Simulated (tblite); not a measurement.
## Geometry relaxation, with input and output: C₇H₁₄Cl₂ (part 1 of 2)

- system: C₇H₁₄Cl₂
- method: GFN2-xTB geometry optimisation, gas phase (tblite 0.8.0)

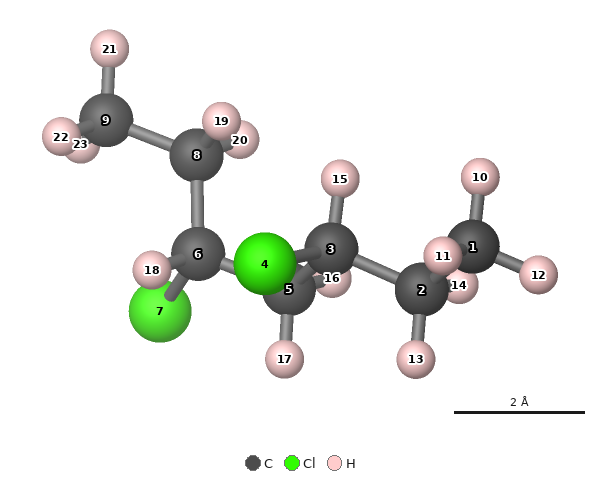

**Figure 1.** The starting structure (ball-and-stick view, seen at a tilt; atoms are numbered from 1 in the order of the input). Bond lengths as drawn: C–C 1.51 to 1.55 Å, C–Cl 1.80 Å and C–H 1.09 to 1.11 Å.

**Input**
```
{"job": {"xc": "GFN2-xTB", "basis": "xTB", "kind": "relax"}, "charge": 0, "multiplicity": 1}
C     -3.416600     0.639200    -0.669800
C     -2.482700    -0.170500     0.190900
C     -1.004100    -0.123600    -0.261000
Cl    -0.845500    -0.864800    -1.889000
C     -0.100900    -0.823000     0.761800
C      1.395300    -0.840100     0.409100
Cl     2.247000    -1.742100     1.714900
C      2.014500     0.567800     0.267000
C      3.486500     0.550600    -0.128400
H     -3.099700     1.682600    -0.731300
H     -3.501700     0.234900    -1.683800
H     -4.434600     0.630500    -0.234500
H     -2.833000    -1.212700     0.247600
H     -2.537700     0.213200     1.221900
H     -0.723300     0.937400    -0.370500
H     -0.236800    -0.331000     1.741300
H     -0.444900    -1.853200     0.886400
H      1.572800    -1.422100    -0.501600
H      1.472000     1.118300    -0.510900
H      1.891000     1.132800     1.199100
H      3.820200     1.582900    -0.315500
H      3.639300    -0.027400    -1.040300
H      4.118200     0.147200     0.674900
```

The first line tells a small driver script what to run in tblite; the rest is the geometry in Å.

Hardware: 1 CPU thread, shared host.

Launched with:
```bash
OMP_NUM_THREADS=1 python <driver script> task.json out
```

**What the program printed**
```
step      E/eV     max force
  0    -850.28026    0.941
  1    -850.31464    0.364
  2    -850.32530    0.227
  3    -850.33454    0.172
  4    -850.33818    0.131
  5    -850.34147    0.117
  6    -850.34375    0.119
  7    -850.34574    0.108
  8    -850.34742    0.078
  9    -850.34897    0.076
 10    -850.35023    0.080
 11    -850.35127    0.095
 12    -850.35222    0.071
 13    -850.35319    0.063
 14    -850.35412    0.060
 15    -850.35493    0.075
 16    -850.35561    0.066
 17    -850.35609    0.034
 18    -850.35609    0.034
 19    -850.35628    0.033
 20    -850.35667    0.028
 21    -850.35684    0.027
 22    -850.35727    0.035
 23    -850.35757    0.033
 24    -850.35782    0.031
 25    -850.35802    0.035
 26    -850.35823    0.026
 27    -850.35843    0.026
 28    -850.35863    0.030
 29    -850.35887    0.035
 30    -850.35915    0.034
 31    -850.35943    0.029
 32    -850.35966    0.032
 33    -850.35988    0.035
 34    -850.36014    0.043
 35    -850.36044    0.040
 36    -850.36072    0.035
 37    -850.36092    0.029
 38    -850.36107    0.024
 39    -850.36117    0.020
 40    -850.36123    0.016
 41    -850.36127    0.020
 42    -850.36132    0.019
 43    -850.36137    0.015
 44    -850.36144    0.017
 45    -850.36151    0.019
 46    -850.36158    0.017
 47    -850.36166    0.017
 48    -850.36173    0.018
 49    -850.36179    0.019
 50    -850.36185    0.018
 51    -850.36192    0.020
 52    -850.36199    0.018
 53    -850.36205    0.015
 54    -850.36210    0.015
 55    -850.36215    0.015
 56    -850.36222    0.018
 57    -850.36230    0.020
 58    -850.36237    0.018
 59    -850.36243    0.015
 60    -850.36248    0.015
 61    -850.36254    0.015
 62    -850.36259    0.016
 63    -850.36264    0.014
 64    -850.36269    0.017
 65    -850.36275    0.016
 66    -850.36281    0.018
 67    -850.36287    0.016
 68    -850.36290    0.012
 69    -850.36293    0.012
 70    -850.36296    0.014
 71    -850.36300    0.014
 72    -850.36304    0.014
 73    -850.36308    0.016
 74    -850.36312    0.014
 75    -850.36317    0.014
 76    -850.36322    0.015
 77    -850.36327    0.014
 78    -850.36331    0.014
 79    -850.36333    0.011
 80    -850.36336    0.010
 81    -850.36338    0.010
 82    -850.36341    0.008
 83    -850.36342    0.009
 84    -850.36344    0.008
 85    -850.36345    0.009
 86    -850.36347    0.009
 87    -850.36349    0.011
 88    -850.36351    0.009
 89    -850.36354    0.009
 90    -850.36357    0.010
 91    -850.36359    0.009
 92    -850.36362    0.012
 93    -850.36365    0.014
 94    -850.36369    0.012
 95    -850.36372    0.009
 96    -850.36375    0.009
 97    -850.36376    0.008
 98    -850.36377    0.007
 99    -850.36379    0.007
100    -850.36380    0.006
101    -850.36381    0.007
102    -850.36381    0.006
103    -850.36382    0.006
104    -850.36383    0.006
105    -850.36384    0.008
106    -850.36385    0.008
107    -850.36385    0.007
108    -850.36386    0.006
109    -850.36387    0.005
110    -850.36387    0.005
111    -850.36388    0.005
112    -850.36388    0.005
113    -850.36389    0.005
114    -850.36389    0.004
115    -850.36390    0.005
116    -850.36390    0.006
117    -850.36390    0.005
118    -850.36391    0.006
119    -850.36392    0.006
120    -850.36393    0.006
121    -850.36394    0.006
122    -850.36394    0.005
123    -850.36395    0.005
124    -850.36395    0.004
125    -850.36396    0.004
126    -850.36396    0.005
127    -850.36397    0.006
128    -850.36398    0.006
129    -850.36398    0.003
```

**Trajectory as extended XYZ (Å, eV, eV/Å), 12 frames, from step=0 to step=129**
```
23
Properties=species:S:1:pos:R:3:forces:R:3 step=0 energy=-850.28026
C    -3.4166    0.6392   -0.6698   -0.8490   0.2720  -0.3000
C    -2.4827   -0.1705    0.1909    0.3790  -0.4690   0.5070
C    -1.0041   -0.1236   -0.2610   -0.4600   0.3260   0.3810
Cl   -0.8455   -0.8648   -1.8890    0.0400   0.0360   0.2430
C    -0.1009   -0.8230    0.7618    0.0620   0.0470   0.1050
C     1.3953   -0.8401    0.4091    0.0230   0.4870  -0.0550
Cl    2.2470   -1.7421    1.7149   -0.0850   0.1320  -0.1000
C     2.0145    0.5678    0.2670   -0.2000  -0.1420   0.0310
C     3.4865    0.5506   -0.1284    0.3280   0.2720   0.1830
H    -3.0997    1.6826   -0.7313    0.0250  -0.1530  -0.0290
H    -3.5017    0.2349   -1.6838    0.1590   0.0920   0.2200
H    -4.4346    0.6305   -0.2345    0.5180  -0.0210  -0.1850
H    -2.8330   -1.2127    0.2476    0.1910   0.1930  -0.1860
H    -2.5377    0.2132    1.2219    0.1770   0.0040  -0.2240
H    -0.7233    0.9374   -0.3705    0.0140  -0.3340  -0.0670
H    -0.2368   -0.3310    1.7413    0.0890  -0.0260  -0.3730
H    -0.4449   -1.8532    0.8864    0.0540  -0.0170  -0.0870
H     1.5728   -1.4221   -0.5016   -0.0600   0.1000   0.0520
H     1.4720    1.1183   -0.5109   -0.0310  -0.2310   0.0580
H     1.8910    1.1328    1.1991    0.0070  -0.2180  -0.0520
H     3.8202    1.5829   -0.3155   -0.1040  -0.3710   0.0350
H     3.6393   -0.0274   -1.0403   -0.0050   0.0200   0.1520
H     4.1182    0.1472    0.6749   -0.2740   0.0000  -0.3090
23
Properties=species:S:1:pos:R:3:forces:R:3 step=11 energy=-850.35127
C    -3.4163    0.6393   -0.6694    0.0360  -0.0100  -0.0030
C    -2.4743   -0.1734    0.2119   -0.0190  -0.0010   0.0040
C    -1.0173   -0.1053   -0.2340    0.0050  -0.0340  -0.0300
Cl   -0.8477   -0.8822   -1.8477   -0.0050   0.0600   0.0730
C    -0.0964   -0.8081    0.7615   -0.0140   0.0000  -0.0200
C     1.3870   -0.8130    0.3896   -0.0170  -0.0120   0.0200
Cl    2.2317   -1.7086    1.7005    0.0170  -0.0150  -0.0660
C     1.9992    0.5731    0.2604   -0.0130   0.0150  -0.0040
C     3.4747    0.5474   -0.1228   -0.0190  -0.0020   0.0000
H    -3.0873    1.6737   -0.7339    0.0130   0.0160   0.0090
H    -3.4559    0.2270   -1.6733    0.0290  -0.0070  -0.0290
H    -4.4197    0.6242   -0.2525   -0.0060  -0.0140  -0.0040
H    -2.7982   -1.2149    0.2254    0.0000  -0.0280   0.0120
H    -2.5232    0.2076    1.2342    0.0020   0.0050   0.0240
H    -0.7234    0.9388   -0.3702    0.0020  -0.0370  -0.0330
H    -0.2149   -0.3147    1.7301    0.0190  -0.0170  -0.0120
H    -0.4204   -1.8466    0.8663   -0.0320   0.0270   0.0300
H     1.5521   -1.3872   -0.5263    0.0000  -0.0050   0.0410
H     1.4452    1.1034   -0.5159    0.0180   0.0430  -0.0080
H     1.8742    1.1068    1.2048   -0.0080   0.0380  -0.0140
H     3.8224    1.5606   -0.3044    0.0300   0.0170   0.0050
H     3.6273   -0.0358   -1.0278   -0.0210  -0.0050  -0.0100
H     4.0763    0.1149    0.6714   -0.0180  -0.0340   0.0160
23
Properties=species:S:1:pos:R:3:forces:R:3 step=23 energy=-850.35757
C    -3.4060    0.6339   -0.6713    0.0110   0.0050  -0.0170
C    -2.4739   -0.1775    0.2191   -0.0210  -0.0070   0.0080
C    -1.0183   -0.1081   -0.2280   -0.0090   0.0010   0.0100
Cl   -0.8496   -0.8829   -1.8392    0.0040   0.0140   0.0300
C    -0.0968   -0.8038    0.7693   -0.0050  -0.0040  -0.0030
C     1.3814   -0.8049    0.3848   -0.0030   0.0010  -0.0030
Cl    2.2467   -1.7138    1.6704    0.0030  -0.0140  -0.0150
C     1.9908    0.5836    0.2561    0.0060   0.0130  -0.0030
C     3.4668    0.5428   -0.1198    0.0170  -0.0040  -0.0070
H    -3.0771    1.6690   -0.7233   -0.0100   0.0280   0.0100
H    -3.4205    0.2282   -1.6786    0.0050  -0.0090  -0.0270
H    -4.4179    0.6119   -0.2750    0.0080  -0.0100  -0.0080
H    -2.7964   -1.2194    0.2344   -0.0070  -0.0260   0.0090
H    -2.5253    0.2065    1.2403    0.0000   0.0040   0.0160
H    -0.7261    0.9349   -0.3687    0.0040  -0.0010  -0.0180
H    -0.2084   -0.3048    1.7357    0.0060  -0.0040  -0.0080
H    -0.4252   -1.8394    0.8834   -0.0010  -0.0010   0.0230
H     1.5387   -1.3716   -0.5362   -0.0080  -0.0100   0.0040
H     1.4463    1.1170   -0.5249   -0.0020   0.0140  -0.0070
H     1.8633    1.1230    1.1966   -0.0050   0.0170   0.0070
H     3.8391    1.5497   -0.2881    0.0030   0.0190   0.0120
H     3.6101   -0.0334   -1.0305    0.0000  -0.0070  -0.0260
H     4.0536    0.0862    0.6718    0.0040  -0.0190   0.0140
23
Properties=species:S:1:pos:R:3:forces:R:3 step=35 energy=-850.36044
C    -3.4044    0.6311   -0.6807    0.0140  -0.0070  -0.0010
C    -2.4839   -0.1798    0.2249   -0.0070   0.0030  -0.0040
C    -1.0243   -0.1125   -0.2143   -0.0180   0.0140   0.0270
Cl   -0.8479   -0.8934   -1.8217   -0.0100   0.0020   0.0280
C    -0.0959   -0.7969    0.7853    0.0060   0.0040  -0.0100
C     1.3775   -0.8011    0.3793    0.0100   0.0230  -0.0120
Cl    2.2572   -1.7328    1.6392   -0.0040   0.0190  -0.0030
C     1.9936    0.5873    0.2497    0.0210  -0.0040   0.0030
C     3.4725    0.5401   -0.1216   -0.0100  -0.0010   0.0000
H    -3.0909    1.6730   -0.7093   -0.0160  -0.0110   0.0150
H    -3.3848    0.2401   -1.6948    0.0000  -0.0060   0.0120
H    -4.4265    0.5865   -0.3118    0.0250   0.0000  -0.0180
H    -2.8095   -1.2216    0.2443    0.0110   0.0050  -0.0080
H    -2.5454    0.2104    1.2442    0.0150  -0.0060  -0.0130
H    -0.7344    0.9303   -0.3623    0.0040   0.0010  -0.0070
H    -0.1950   -0.2886    1.7483   -0.0020   0.0120  -0.0230
H    -0.4209   -1.8314    0.9181   -0.0090   0.0010  -0.0030
H     1.5171   -1.3632   -0.5477   -0.0070   0.0110   0.0000
H     1.4555    1.1262   -0.5340    0.0000  -0.0320   0.0240
H     1.8669    1.1315    1.1887   -0.0020  -0.0220  -0.0080
H     3.8549    1.5491   -0.2591   -0.0060  -0.0240   0.0080
H     3.6139   -0.0125   -1.0485   -0.0020   0.0120   0.0180
H     4.0499    0.0554    0.6619   -0.0130   0.0050  -0.0240
23
Properties=species:S:1:pos:R:3:forces:R:3 step=46 energy=-850.36158
C    -3.4010    0.6270   -0.6839   -0.0060  -0.0020   0.0060
C    -2.4848   -0.1791    0.2288    0.0070  -0.0050  -0.0030
C    -1.0263   -0.1078   -0.2092    0.0050  -0.0070  -0.0110
Cl   -0.8550   -0.9013   -1.8116    0.0050   0.0100   0.0130
C    -0.0950   -0.7872    0.7901   -0.0020   0.0030  -0.0060
C     1.3759   -0.7995    0.3751   -0.0070  -0.0050   0.0110
Cl    2.2591   -1.7363    1.6285   -0.0110   0.0000  -0.0070
C     1.9956    0.5861    0.2499   -0.0020  -0.0100   0.0060
C     3.4728    0.5367   -0.1230   -0.0010   0.0040  -0.0040
H    -3.1032    1.6734   -0.6972   -0.0020  -0.0040   0.0030
H    -3.3591    0.2436   -1.7001    0.0010   0.0030   0.0060
H    -4.4280    0.5658   -0.3345   -0.0090  -0.0050   0.0010
H    -2.8042   -1.2227    0.2460   -0.0050  -0.0010  -0.0060
H    -2.5503    0.2083    1.2486    0.0040   0.0110  -0.0110
H    -0.7382    0.9346   -0.3657    0.0010  -0.0100  -0.0030
H    -0.1880   -0.2677    1.7476    0.0060  -0.0050  -0.0090
H    -0.4244   -1.8193    0.9329    0.0000   0.0120   0.0020
H     1.5064   -1.3576   -0.5557    0.0010   0.0030   0.0160
H     1.4535    1.1258   -0.5296    0.0140   0.0030   0.0070
H     1.8695    1.1246    1.1917    0.0070  -0.0020   0.0010
H     3.8605    1.5451   -0.2414    0.0070   0.0040  -0.0050
H     3.6111    0.0001   -1.0589   -0.0040   0.0030  -0.0060
H     4.0485    0.0346    0.6499   -0.0100   0.0000  -0.0020
```

Run time: the GFN2-xTB geometry optimisation behind this (23 atoms in its input) took 1.2 s (wall time) on one thread of Arm Neoverse V1. The machine was shared with other jobs, which can slow a run.
